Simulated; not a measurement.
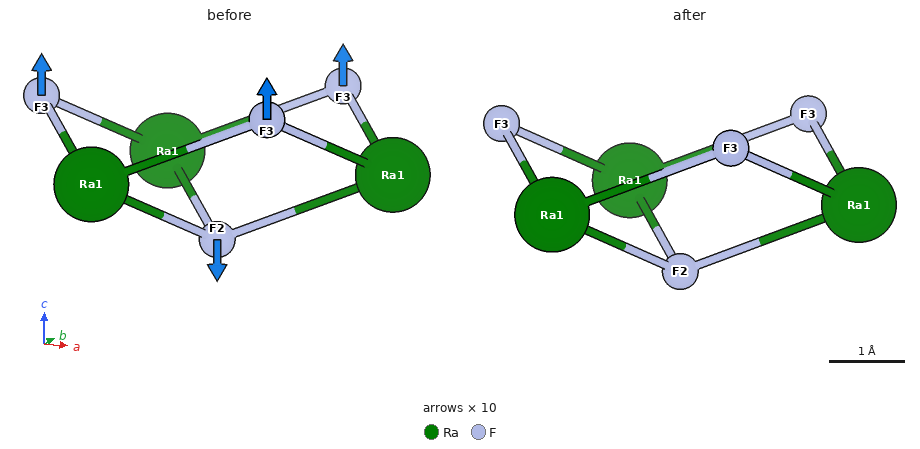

The structure of crystalline RaF2 (built on the CdCl2 type) before (left) and after (right) a relaxation, at one scale. The blue arrows give the displacements (the part carried along by the change of the cell is left out), 10 times their true length.

A ball-and-stick model of the atoms within 4.2 Å of the atom that moves most (axes of the conventional cell (3 times the calculation's cell)), seen slightly off an axis. Lengths and directions refer to the drawn axes.

Case: volume 30.872 Å^3/atom.

All numbers below come from DFT PBEsol, scalar-relativistic, plane waves, PAW. Set-up: plane-wave cutoff 600 eV; k-point mesh 6 × 6 × 6; occupations gaussian; smearing width 0.05 eV; no spin polarisation; cell relaxed at fixed volume; force threshold 0.04 eV/Å; at most 40 steps.

Question: Summarise the run.

Answer: After 2 accepted moves (4 points after the start) the energy has fallen by 10.7 meV per atom. Largest force component: 0.21 eV/Å at the start, 0.023 eV/Å at the end. The pressure goes from 1.65 to −0.43 GPa. The line search rejected the trial step at point 1 of the run, counted from 0. The SCF was repeated once at an unchanged geometry on a basis and grid sized afresh for the cell, which shifted the energy by less than 0.05 meV per atom at most. The largest moves relative to the cell, 0.058 Å, are those of F2 and F3. F2 goes along −c. Ra stays in place. The drawn cell changes at constant volume: a = b 4.234 → 4.308 Å (+1.8 %), c 17.895 → 17.284 Å (−3.4 %). Near-neighbour distances that change, for instance: Ra1–F2 2.621 → 2.670 Å. The space group stays R-3m (No. 166).

Run time: the PBEsol fixed-volume relaxation behind this (3 atoms in its input) took 11 s of wall time on 4 threads (processor not recorded). The program was a development build.
